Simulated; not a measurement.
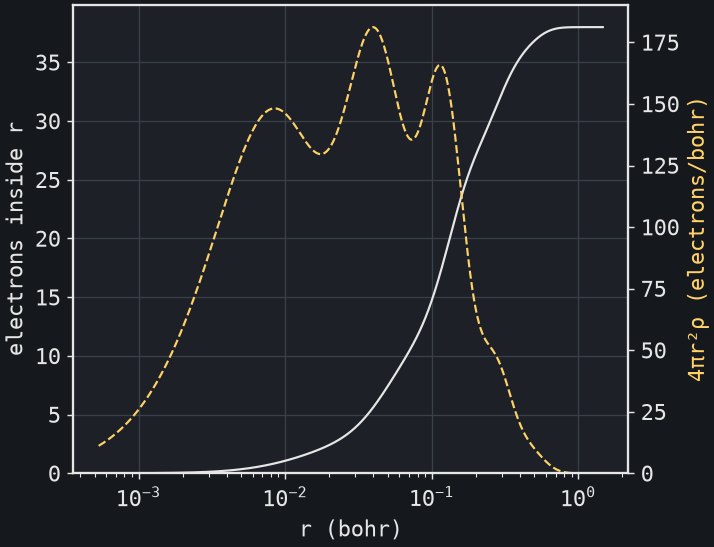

Pu⁵⁶⁺ (Z = 94, 38 electrons) in the configuration [Kr] 5s2. The calculation used the in-house radial solver at this level: Dirac Kohn-Sham, BLYP, spin-unpolarised, spherical densities, finite nucleus.

The plot shows the number of electrons inside radius r (solid) and the radial density 4πr²ρ (dashed).

Describe it and give its main numbers.

Answer. The count levels off at 38 electrons. Half of them lie within 0.126 bohr, 90 % within 0.352 bohr and 99 % within 0.615 bohr. The radial density has minima at 0.0175 and 0.0732 bohr, where the count stands at 2.1 and 10.8; these part the shells that the density resolves.

Cost: the run behind this took 0.07 s of wall time on one thread (processor not recorded).
